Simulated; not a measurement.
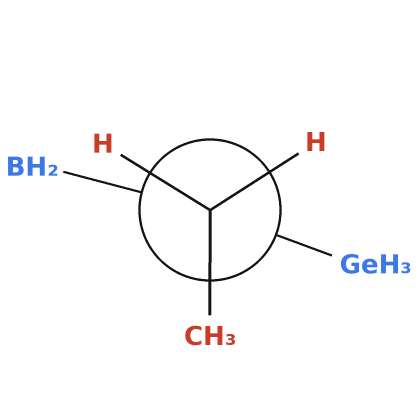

A Newman projection along the C–N bond, carbon in front; angles are drawn as computed, but eclipsed bonds slightly apart. Computed geometry: PBE-D4/def2-SVP optimisation. No frequency run is at hand to confirm it as a minimum.

> Which molecule is it?

C2H10BGeN, B[N]([GeH3])CC

> What is the torsion angle from the front CH3 to the back GeH3? The sign is positive where the front bond must turn clockwise to cover the back bond.

−69°, synclinal (gauche).

Run time: the run behind this (15 atoms in its input) needed 84 s on 2 threads of AMD EPYC 7R13. The host was shared, and the program was a development build.
